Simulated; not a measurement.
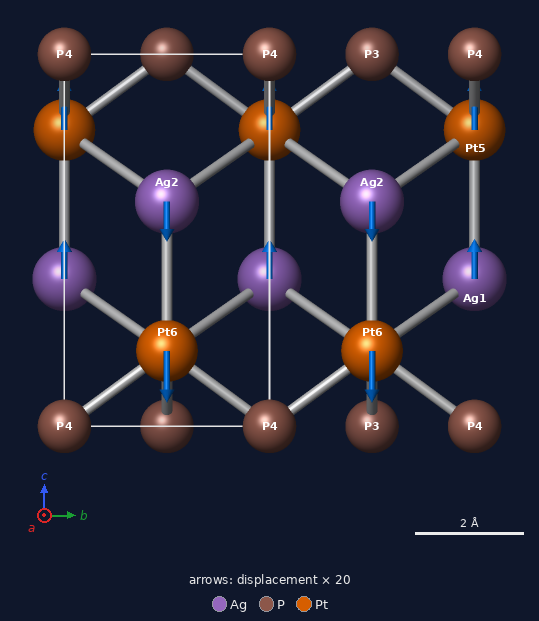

A relaxation of a crystal of AgPPt (built on the LiBeP-129 type type). The starting structure is drawn; blue arrows show the displacements (the part carried along by the change of the cell is left out), 20 times their true length.

A ball-and-stick model of the cell of the calculation, repeated 1 × 2 × 1 with one cell outlined, seen along the a axis.

The calculation used DFT, r2SCAN+rVV10, plane waves, PAW. Settings: plane-wave cutoff 500 eV; k-point mesh 6 × 6 × 4; occupations fermi dirac; smearing width 0.03 eV; no spin polarisation; cell and atoms relaxed; force threshold 0.01 eV/Å; at most 120 steps.

Q: Describe the change and its energy.

A: After 4 accepted moves (5 points after the start) the energy has fallen by 4.3 meV per atom. The largest force component goes from 0.11 to 0.004 eV/Å. The pressure goes from 1.87 to 0.01 GPa. The SCF was repeated once at an unchanged geometry on a basis and grid sized afresh for the cell, which shifted the energy by 0.2 meV per atom at most. The largest moves relative to the cell, 0.048 Å, are those of Pt5 and Pt6. Pt5 goes along +c. Largest moves by element: Pt 0.048 Å, Ag 0.037 Å. P stays in place. Cell: a = b 3.815 → 3.872 Å (+1.5 %), c 6.921 → 6.912 Å (−0.1 %). Volume +2.9 %. Among the contacts that change: Ag1–Pt6 3.010 → 3.084 Å, Ag1–Pt5 2.775 → 2.782 Å, P3–Pt5 2.370 → 2.364 Å. Among the angles between lasting bonds that change: Pt5–P3–Pt5 107.2° → 110.0°, Pt5–Ag2–Pt5 127.3° → 125.2°. The space group stays P4/nmm (No. 129).

The r2SCAN+rVV10 relaxation behind this (6 atoms in its input) took 76 s of wall time on 2 threads of Arm Neoverse V2, with a peak memory of 0.76 GiB. The command was `dft run input.yaml --threads 2 --pin off --max-ram 2211MiB --backend cpu --events-out ev --progress --plain --runs-dir out`. The host was shared, so the time is rough. The program was a development build.
